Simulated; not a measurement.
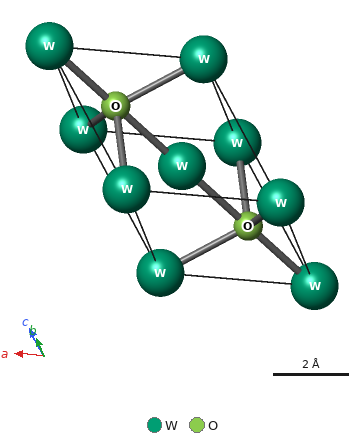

*The input geometry (ball-and-stick view of the reduced cell, seen at an oblique angle). An atom can appear more than once, as a periodic image.*

Near neighbours in the periodic cell (some may lie outside the picture): W has 8 O at 2.67 Å; O has 8 W at 2.67 Å.

WO: single-point calculation

- system: WO (4 atoms in the cell)
- method: DFT r2SCAN+U, scalar-relativistic, plane waves, PAW, Ueff = 6.2 eV on W d

The structure was built on a prototype by a generator; it need not be a known phase. The run did not end well. It belongs to a series of runs on one base structure; here: volume dafm2: 1.18 V/V0.

### The input
```yaml
crystal:
  lattice:
    - [3.0798805351, 0.0, 3.0798805351]
    - [0.0, 3.0798805351, 3.0798805351]
    - [0.0, 0.0, 6.1597610702]
  atoms:
    - { symbol: W, position: [0.0, 0.0, 0.0], spin: 1.0 }
    - { symbol: O, position: [0.5, 0.5, 0.75] }
    - { symbol: W, position: [0.0, 0.0, 0.5], spin: -1.0 }
    - { symbol: O, position: [0.5, 0.5, 0.25] }
basis:
  ecutwfc: 500
kpoints:
  mp_grid: { grid: [14, 14, 7] }
hamiltonian:
  xc: r2scan
  hubbard: { sites: [{ species: W, l: d, u_eff: 6.2 }] }
scf:
  occupations: { method: gaussian, width: 0.1 }
output:
  forces: true
  stress: true
  eigenvalues: true
  populations: true
magnetization:
  spin_polarized: true
```

Hardware: 1 thread of Oxide Virtual Turin-like (Zen 5), 32 GiB of memory available, shared host.

Launch command:
```bash
dft run input.yaml --threads 1 --pin off --max-ram 2560MiB --backend cpu --events-out ev --progress --plain --runs-dir out
```

### Output
```
W: projections on atomic orbitals take those of the free atom [Kr 4d10 4f14] 5s2 5p6 5d4 6s2, of charge +0.00 (hamiltonian.pseudopotentials.projection_atoms); the dataset's partial waves leave at most 6.5e-5 of an orbital's norm unspanned inside its sphere
O: projections on atomic orbitals take those of the free atom [He] 2s2 2p4, of charge +0.00 (hamiltonian.pseudopotentials.projection_atoms); the dataset's partial waves leave at most 1.9e-8 of an orbital's norm unspanned inside its sphere
Engine: dft, x86_64-unknown-linux-gnu
Pseudopotentials: kind: paw
Pseudopotential: W, paw, valence charge 14, recommended cutoff 500 eV (meta_gga), W.paw
Pseudopotential: O, paw, valence charge 6, recommended cutoff 500 eV (meta_gga), O.paw
Functional definition: r2SCAN
  parameter k0 = 0.174
  parameter k1 = 0.065
  parameter a1 = 4.9479
  exchange = r2scan_x(k0 = k0, k1 = k1, a1 = a1)
  correlation = r2scan_c
Crystal: 4 atoms, lattice volume = 58.429 Å³
Basis set: ecut = 500 eV, 1459 PW (Γ), exchange–correlation on 128×128×180 points (64 copies of the dense FFT grid, shifted against one another)
Bands: 26, of which v1, the nominal top of the filled ones, is band 20 counted from 1 (19 counted from 0)
Symmetry: 48 space group operations
Space group: Fm-3m (ITA 225), of the structure as read, at distance tolerance 3.9e-5 Å
Magnetic group: BNS 225.121 (UNI 1623), of the structure as read, at distance tolerance 3.9e-5 Å
k-points: 60 of 1372
Non-local potential: W, projectors of the file, l = 0: 3, l = 1: 2, l = 2: 2, l = 3: 1
Non-local potential: O, projectors of the file, l = 0: 2, l = 1: 2, l = 2: 1
PAW form: soft (Blöchl's): semilocal exchange-correlation on the pseudo side does not see the compensation charge
PAW frozen core: W, regenerated for the run's functional (the file was generated under x = pbe(κ = 0.804, μ = 0.2195149727645171), c = pbe(β = 0.06672455060314922))
PAW frozen core: O, regenerated for the run's functional (the file was generated under x = pbe(κ = 0.804, μ = 0.2195149727645171), c = pbe(β = 0.06672455060314922))
PAW one-centre angular grid: W, 590 points (default); XC on 160 Gauss nodes
PAW one-centre angular grid: O, 302 points (default); XC on 160 Gauss nodes
Initial density: superposition of atomic densities (chi_scale 0.1, normalization cell, long waves kept (reshape's long-wave potential 0.00 eV rms))
Starting moments: Σ|m| = 2 μB on 2 of 4 sites
Starting magnetic order: antiferromagnet; a translation exchanges its spin sublattices: spin-degenerate at every k-point
Initial wavefunctions: pseudopotential atomic-orbital guess
Functional: x = r2scan, c = r2scan; τ floored in thin density (d = 2e-4 eV/Å³)
the translation (0, 0, 0.5) carries every atom to within crystal.symmetry.tolerance of an atom of its element with the starting moment reversed, but both spin channels are solved: the dense FFT box has an odd point count along it
iter 1 solved again at ethr=1.06e-3 eV; its pass at ethr=3.10e-3 eV (dr2=4.22e-1 eV) is discarded
SCF iter   1: F=—  HF=-21907.404132 eV  |F-HF|=—  |Δ(HF+E_count)|=         —  Δρ=3.62e-2 (↑3.62e-2 ↓3.62e-2)  dr2=4.25e-1  dr2_τ=8.86e-2  dr2_m=4.68e-1  M=0.000 μB ∫|m|=3.726 μB  β_m=1.00  ethr=1.06e-3  ⟨swp⟩=1.0  Hψ=16018  notcnv=0
preconditioner: auto → Kerker (q_TF=auto, 2.561 Å⁻¹)  [metal: Δε(μ)=0.023 eV  Ē_g=7.885 eV  σ=0.100 eV  W_gap=0.13  n_scr=14 (ndim 8)  ℏωp=23.8 eV  f_vac=0.000  D(μ)=4.90/eV (n_scr^D=58)]
spin=Collinear: Kerker preconditioning applied to the charge; magnetization (m = ρ↑ − ρ↓) channel mixes plain (no charge-response kernel on spin).
SCF iter   2: F=—  HF=-21909.534406 eV  |F-HF|=—  |Δ(HF+E_count)|=    2.13e0  Δρ=2.80e-2 (↑2.80e-2 ↓2.80e-2)  dr2=1.61e-1  dr2_τ=4.63e-2  dr2_m=3.43e-1  M=-0.000 μB ∫|m|=5.403 μB  β_m=1.00  ethr=1.06e-3  ⟨swp⟩=3.0  Hψ=7590  notcnv=0  defer=10  κ⁻¹=1.0e0(r=1)
SCF iter   3: F=—  HF=-21911.244728 eV  |F-HF|=—  |Δ(HF+E_count)|=    1.71e0  Δρ=1.74e-2 (↑1.74e-2 ↓1.74e-2)  dr2=1.88e-1  dr2_τ=1.54e-2  dr2_m=1.00e-1  M=-0.000 μB ∫|m|=6.304 μB  β_m=1.00  ethr=4.04e-4  ⟨swp⟩=2.8  Hψ=6978  notcnv=0  defer=92  κ⁻¹=6.6e-2(r=2)
SCF iter   4: F=—  HF=-21912.376938 eV  |F-HF|=—  |Δ(HF+E_count)|=    1.13e0  Δρ=1.53e-2 (↑1.53e-2 ↓1.53e-2)  dr2=3.22e-1  dr2_τ=9.09e-3  dr2_m=3.35e-2  M=-0.000 μB ∫|m|=6.768 μB  β_m=1.00  ethr=4.04e-4  ⟨swp⟩=2.8  Hψ=5104  notcnv=0  defer=102  κ⁻¹=1.1e-2(r=3)
SCF iter   5: F=—  HF=-21913.090874 eV  |F-HF|=—  |Δ(HF+E_count)|=   7.14e-1  Δρ=6.13e-3 (↑6.12e-3 ↓6.13e-3)  dr2=7.09e-2  dr2_τ=1.55e-3  dr2_m=7.22e-3  M=-0.000 μB ∫|m|=6.985 μB  β_m=1.00  ethr=4.04e-4  ⟨swp⟩=2.4  Hψ=6720  notcnv=0  defer=130  κ⁻¹=2.2e-4(r=4)
SCF iter   6: F=—  HF=-21913.522516 eV  |F-HF|=—  |Δ(HF+E_count)|=   4.32e-1  Δρ=7.04e-3 (↑7.03e-3 ↓7.04e-3)  dr2=1.19e-1  dr2_τ=9.49e-4  dr2_m=6.08e-3  M=-0.000 μB ∫|m|=7.154 μB  β_m=1.00  ethr=1.77e-4  ⟨swp⟩=2.0  Hψ=4547  notcnv=0  defer=130  κ⁻¹=7.0e-5(r=5)
SCF iter   7: F=—  HF=-21913.765650 eV  |F-HF|=—  |Δ(HF+E_count)|=   2.43e-1  Δρ=6.12e-3 (↑6.12e-3 ↓6.11e-3)  dr2=1.08e-1  dr2_τ=4.36e-4  dr2_m=2.99e-3  M=0.000 μB ∫|m|=7.257 μB  β_m=1.00  ethr=1.77e-4  ⟨swp⟩=1.8  Hψ=4362  notcnv=0  defer=134  κ⁻¹=2.9e-6(r=6)
SCF iter   8: F=—  HF=-21913.908892 eV  |F-HF|=—  |Δ(HF+E_count)|=   1.43e-1  Δρ=6.56e-3 (↑6.56e-3 ↓6.55e-3)  dr2=1.28e-1  dr2_τ=4.94e-4  dr2_m=2.67e-3  M=0.000 μB ∫|m|=7.333 μB  β_m=1.00  ethr=1.77e-4  ⟨swp⟩=1.8  Hψ=3407  notcnv=0  defer=136  κ⁻¹=2.7e-6(r=7)
SCF iter   9: F=—  HF=-21913.989302 eV  |F-HF|=—  |Δ(HF+E_count)|=   8.04e-2  Δρ=6.78e-3 (↑6.77e-3 ↓6.78e-3)  dr2=1.41e-1  dr2_τ=4.95e-4  dr2_m=2.23e-3  M=0.000 μB ∫|m|=7.386 μB  β_m=1.00  ethr=1.77e-4  ⟨swp⟩=1.5  Hψ=3199  notcnv=0  defer=132  κ⁻¹=4.8e-7(r=8)
SCF iter  10: F=—  HF=-21914.028743 eV  |F-HF|=—  |Δ(HF+E_count)|=   3.94e-2  Δρ=6.34e-3 (↑6.34e-3 ↓6.34e-3)  dr2=1.25e-1  dr2_τ=4.13e-4  dr2_m=1.61e-3  M=0.000 μB ∫|m|=7.417 μB  β_m=1.00  ethr=1.77e-4  ⟨swp⟩=1.2  Hψ=3164  notcnv=0  defer=134  κ⁻¹=7.4e-7(r=8)
SCF iter  11: F=—  HF=-21914.071014 eV  |F-HF|=—  |Δ(HF+E_count)|=   4.23e-2  Δρ=8.25e-3 (↑8.25e-3 ↓8.24e-3)  dr2=2.17e-1  dr2_τ=8.52e-4  dr2_m=2.84e-3  M=0.001 μB ∫|m|=7.464 μB  β_m=1.00  ethr=1.77e-4  ⟨swp⟩=1.1  Hψ=3016  notcnv=0  defer=134  κ⁻¹=5.4e-7(r=8)
SCF iter  12: F=—  HF=-21914.096303 eV  |F-HF|=—  |Δ(HF+E_count)|=   2.53e-2  Δρ=9.04e-3 (↑9.03e-3 ↓9.04e-3)  dr2=2.70e-1  dr2_τ=7.70e-4  dr2_m=2.76e-3  M=-0.000 μB ∫|m|=7.500 μB  β_m=1.00  ethr=1.77e-4  ⟨swp⟩=1.0  Hψ=3455  notcnv=0  defer=136  κ⁻¹=4.0e-7(r=8)
SCF iter  13: F=—  HF=-21914.089226 eV  |F-HF|=—  |Δ(HF+E_count)|=   7.08e-3  Δρ=7.84e-3 (↑7.84e-3 ↓7.83e-3)  dr2=2.08e-1  dr2_τ=5.02e-4  dr2_m=1.48e-3  M=0.001 μB ∫|m|=7.506 μB  β_m=1.00  ethr=1.77e-4  ⟨swp⟩=1.0  Hψ=3132  notcnv=0  defer=136  κ⁻¹=2.0e-6(r=8)
SCF iter  14: F=—  HF=-21914.070882 eV  |F-HF|=—  |Δ(HF+E_count)|=   1.83e-2  Δρ=5.25e-3 (↑5.25e-3 ↓5.24e-3)  dr2=9.58e-2  dr2_τ=3.94e-4  dr2_m=4.35e-4  M=0.002 μB ∫|m|=7.489 μB  β_m=1.00  ethr=1.77e-4  ⟨swp⟩=2.3  Hψ=4229  notcnv=0  defer=136  κ⁻¹=2.6e-6(r=8)
SCF iter  15: F=—  HF=-21914.071312 eV  |F-HF|=—  |Δ(HF+E_count)|=   4.30e-4  Δρ=4.91e-3 (↑4.89e-3 ↓4.91e-3)  dr2=8.28e-2  dr2_τ=1.70e-4  dr2_m=4.96e-4  M=-0.000 μB ∫|m|=7.492 μB  β_m=1.00  ethr=1.77e-4  ⟨swp⟩=1.0  Hψ=3206  notcnv=0  defer=136  κ⁻¹=2.2e-6(r=8)
SCF iter  16: F=—  HF=-21914.062090 eV  |F-HF|=—  |Δ(HF+E_count)|=   9.22e-3  Δρ=3.18e-3 (↑3.18e-3 ↓3.18e-3)  dr2=3.55e-2  dr2_τ=1.46e-4  dr2_m=1.30e-4  M=-0.000 μB ∫|m|=7.478 μB  β_m=1.00  ethr=1.77e-4  ⟨swp⟩=1.0  Hψ=2984  notcnv=0  defer=136  κ⁻¹=2.8e-7(r=8)
SCF iter  17: F=—  HF=-21914.055639 eV  |F-HF|=—  |Δ(HF+E_count)|=   6.45e-3  Δρ=9.15e-4 (↑9.06e-4 ↓9.15e-4)  dr2=2.36e-3  dr2_τ=2.14e-4  dr2_m=8.56e-5  M=0.001 μB ∫|m|=7.451 μB  β_m=0.30  ethr=8.87e-5  ⟨swp⟩=2.6  Hψ=4780  notcnv=0  defer=136
Mixer restart at iter 17: flushing history
spin-set hold released at iteration 17 (site moments' squared step at or under half its running peak, from the soft ceiling on): the magnetisation degrees of freedom join the quasi-Newton model from the next iteration; the mixer history was flushed
SCF iter  18: F=—  HF=-21914.055798 eV  |F-HF|=—  |Δ(HF+E_count)|=   1.58e-4  Δρ=5.04e-4 (↑5.01e-4 ↓5.04e-4)  dr2=4.94e-4  dr2_τ=1.15e-5  dr2_m=6.71e-5  M=0.001 μB ∫|m|=7.447 μB  β_m=0.30  ethr=5.89e-6  ⟨swp⟩=1.6  Hψ=3498  notcnv=0  defer=136  κ⁻¹=1.0e0(r=1)
SCF iter  19: F=—  HF=-21914.056113 eV  |F-HF|=—  |Δ(HF+E_count)|=   3.16e-4  Δρ=3.53e-4 (↑3.52e-4 ↓3.53e-4)  dr2=1.09e-4  dr2_τ=2.48e-6  dr2_m=3.75e-5  M=0.001 μB ∫|m|=7.443 μB  β_m=1.00  ethr=1.24e-6  ⟨swp⟩=2.1  Hψ=3687  notcnv=0  defer=136  κ⁻¹=4.2e-2(r=2)
SCF iter  20: F=—  HF=-21914.056344 eV  |F-HF|=—  |Δ(HF+E_count)|=   2.31e-4  Δρ=9.51e-5 (↑9.26e-5 ↓9.51e-5)  dr2=1.52e-5  dr2_τ=3.20e-7  dr2_m=1.55e-7  M=0.000 μB ∫|m|=7.440 μB  β_m=0.82  ethr=2.72e-7  ⟨swp⟩=2.5  Hψ=5552  notcnv=0  defer=136  κ⁻¹=9.8e-3(r=3)
SCF iter  21: F=—  HF=-21914.056360 eV  |F-HF|=—  |Δ(HF+E_count)|=   1.59e-5  Δρ=4.96e-5 (↑4.83e-5 ↓4.96e-5)  dr2=1.92e-6  dr2_τ=1.13e-7  dr2_m=1.47e-7  M=0.000 μB ∫|m|=7.441 μB  β_m=0.35  ethr=3.79e-8  ⟨swp⟩=2.0  Hψ=4414  notcnv=0  defer=136  κ⁻¹=1.7e-3(r=4)
SCF iter  22: F=—  HF=-21914.056366 eV  |F-HF|=—  |Δ(HF+E_count)|=   5.58e-6  Δρ=3.28e-5 (↑3.28e-5 ↓2.70e-5)  dr2=7.33e-7  dr2_τ=2.95e-8  dr2_m=8.42e-8  M=-0.000 μB ∫|m|=7.440 μB  β_m=0.30  ethr=4.79e-9  ⟨swp⟩=2.7  Hψ=5477  notcnv=0  defer=136  κ⁻¹=1.9e-4(r=5)
SCF iter  23: F=—  HF=-21914.056367 eV  |F-HF|=—  |Δ(HF+E_count)|=   9.18e-7  Δρ=2.03e-5 (↑2.03e-5 ↓1.40e-5)  dr2=2.12e-7  dr2_τ=5.72e-9  dr2_m=9.10e-8  M=-0.000 μB ∫|m|=7.440 μB  β_m=0.32  ethr=1.83e-9  ⟨swp⟩=2.1  Hψ=4327  notcnv=0  defer=136  κ⁻¹=5.7e-5(r=6)
SCF iter  24: F=-21914.056367 eV  HF=-21914.056367 eV  |F-HF|=7.65e-9  |Δ(HF+E_count)|=   1.81e-7  Δρ=5.04e-6 (↑4.63e-6 ↓5.04e-6)  dr2=4.06e-8  dr2_τ=6.76e-10  dr2_m=4.88e-9  M=-0.000 μB ∫|m|=7.440 μB  ethr=2.50e-10  ⟨swp⟩=8.7  Hψ=14109  notcnv=0
SCF 1 converged in 24 iterations: F = -21914.056367 eV  dr2 = 4.06e-8
  greatest PAW one-centre occupation: 1.000 electrons in one spin orbital (limit 2), on the W atom at site 0 (counted from 0), in its partial waves of l = 0
```

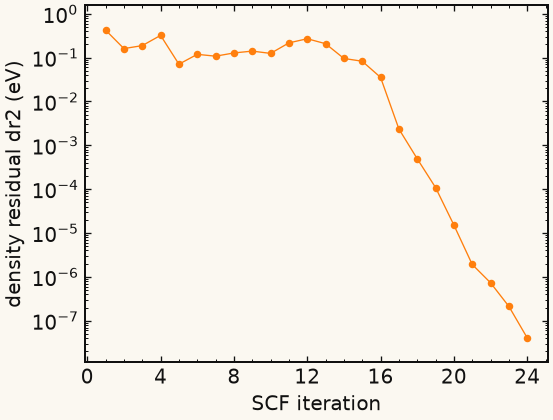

*Convergence of the self-consistent field: density residual dr2 against the SCF iteration.*

The residual lingers near 0.1 from about step 5 to 15 before it falls again. The field converged; the run failed or was cut off later.

```
this state was not tested for a lower state beside it, because the mixer in use, unlike msr1, does not test its closes by its own steps (another_mixer; see scf.mixing.algorithm and scf.lower_state_search)
SCF converged after 24 iterations
Magnetization: -0.0003 μB (19.9999 up, 20.0001 down)
Absolute magnetization: 7.4430 μB (∫|ρ↑−ρ↓|, with the PAW one-centre terms)
Spin contamination: 3.8733 ħ² per cell (⟨S²⟩ above its minimum at these occupations)
Per-site moments (μB) at R_I (Å): [(2.8719687074349216, 1.1002425984073467), (-4.632346385072491e-5, 1.1002425984073467), (-2.872116344164326, 1.1002425984073467), (-4.6323463850742386e-5, 1.1002425984073467)]
Free energy (F): -21914.056367 eV
Harris-Foulkes:  -21914.056367 eV  (|F-HF|=7.65e-9)
Internal energy: -21914.035315 eV  (E = F + TS)
E sigma→0 (E₀):  -21914.045841 eV
Entropy (-TS):   -0.021052 eV (-5.263 meV/atom)
Fermi energy:    13.318650 eV
--- Per-component energies (eV) ---
  E_band       = -382.333279
  E_kinetic    = 1247.987411
  E_local      = -2144.842897  (includes V_loc(G=0)·N_el)
  E_nonlocal   = 107.960139
  E_hartree    = 724.615896
  E_xc         = -638.449996
  E_vxc        = -725.444833  (∫ρ·V_xc dr)
  E_hubbard    = 5.694222  (on-site DFT+U / exact-exchange correction)
  E_vhub       = -16.894103  (the Hubbard potential's part of the band-sum identity)
  E_paw        = -17508.278651  (= ΣΔE_a)
  E_vpaw       = -342.768022  (= ΣTr[D̂ρ^β])
  E_aug_tail   = 0.001686  (compensation charges beyond the density's cutoff)
  E_vtau       = 42.437994  (kinetic-family band-sum trace: ∫τ·v_τ [+ j·A + Jᵃ·Aᵃ] dr)
  E_ewald      = -3707.483346
  E_core_change = -1.239779  (= ΣΔE_core)
  E_smearing   = -0.021052  (= −TS)
  E_closure    = 0.000000  (closes the sum)
  Σ components = -21914.056367   (vs F -21914.056367, Δ=0.00e0)
--- Forces (eV/Å), atoms counted from 1 ---
  atom   1  W     -0.00000000     0.00000000     0.00000000
  atom   2  O      0.00000000     0.00000000     0.00000000
  atom   3  W     -0.00000000    -0.00000000    -0.00000000
  atom   4  O     -0.00000000     0.00000000     0.00000000
  max |Σ_I F_I| component: 5.65e-22 eV/Å
--- Stress (GPa, compression-positive) ---
      -11.549869      -0.000000      -0.000000
       -0.000000     -11.549869       0.000000
        0.000000       0.000000     -11.549869
  P = ⅓ Tr σ = -11.5499 GPa (-115.499 kbar)
--- Band table (eV; the first three rows and the last of 120) ---
  k-point 0 ↑: bands = ["-62.6485", "-60.8753", "-26.6861", "-26.6861", "-26.6861", "-24.0859", "-24.0859", "-24.0859", "-6.2981", "-5.2758", "7.1837", "7.1837", "7.1837", "8.9533", "8.9533", "10.3893", "10.3893", "10.3893", "11.3422", "14.1065", "14.1065", "14.1065", "20.2566", "20.2566", "20.2888", "20.2888"]
  k-point 1 ↑: bands = ["-62.6485", "-60.8752", "-26.6868", "-26.6832", "-26.6832", "-24.0900", "-24.0900", "-24.0897", "-6.2227", "-5.3282", "7.3051", "7.3051", "7.4782", "8.8371", "8.8371", "9.4514", "10.4777", "10.4777", "12.4186", "13.8290", "13.9968", "13.9968", "19.0668", "19.0668", "19.2871", "20.2133"]
  k-point 2 ↑: bands = ["-62.6487", "-60.8748", "-26.6881", "-26.6770", "-26.6770", "-24.0992", "-24.0992", "-24.0987", "-6.0399", "-5.4521", "7.5375", "7.5375", "8.1565", "8.6230", "8.8041", "8.8041", "10.4384", "10.4384", "12.5103", "13.8039", "13.8039", "14.2906", "18.2057", "18.3137", "18.3137", "19.8748"]
  k-point 59 ↓: bands = ["-62.6277", "-60.8979", "-26.6978", "-26.6954", "-26.6788", "-24.1045", "-24.0902", "-24.0893", "-5.6931", "-5.6661", "6.5478", "7.2438", "8.8791", "9.0560", "9.4221", "9.5773", "10.4710", "10.5949", "11.9110", "12.2390", "13.2050", "15.8870", "18.6280", "18.8725", "19.0971", "19.7889"]
Occupation matrices written to [file]
--- Löwdin populations: 4 sites ---
  site symbol       q [e]    m [muB]
     0      W     13.1024     3.9854
     1      O      6.8022    -0.0000
     2      W     13.1026    -3.9856
     3      O      6.8022    -0.0000
  spilling = 0.004767 (of n_electrons = 40.000000)
Error: SIGTERM received: cancelled ahead of the end of the searches for a lower state and the checks behind the self-consistent cycle: the result that stood is reported, with what was made of it, and may lie above the state on which the run would have ended. A resume of [file] goes on from the state saved last, or from a result that was left at `state.next`, and makes the searches and checks that nothing else bars: give the resume the same folder of runs
Name the folder of runs with --runs-dir
```

### File populations.tsv
```
# site	symbol	l	j	q_up	q_dn
# orbitals = lowdin
# n_electrons = 40.000000
# spilling = 0.004767
# projection_atom_W: [Kr 4d10 4f14] 5s2 5p6 5d4 6s2
# projection_atom_O: [He] 2s2 2p4
0	W	0_5S	-	0.993577	0.995080
0	W	0_6S	-	0.324188	0.235688
0	W	1_5P	-	2.992713	2.997463
0	W	2_5D	-	4.233436	0.330274
1	O	0_2S	-	0.966806	0.966807
1	O	1_2P	-	2.434250	2.434298
2	W	0_5S	-	0.995080	0.993577
2	W	0_6S	-	0.235686	0.324180
2	W	1_5P	-	2.997464	2.992712
2	W	2_5D	-	0.330266	4.233610
3	O	0_2S	-	0.966806	0.966807
3	O	1_2P	-	2.434250	2.434298
```

### What the run reported

- outcome: stopped at the time limit
- space group (tolerance 0.01 Å): Pm-3m (221)
- electrons treated: 40
- free energy: −21914.0564 eV
- Fermi energy: 13.319 eV
- net moment of the cell: 0.00 μB
- integrated absolute moment: 7.44 μB
- pressure: −11.55 GPa
- largest force (length of the vector): under 0.001 eV/Å
- wall time: 40 s
- peak memory: 0.81 GiB

### Diagnosis

The run was cut off by its time limit, so the output is incomplete. The electronic state found may not be the lowest one. The program warns: the search outside the symmetry group is no proof of a minimum; the state was not tested for a lower one.
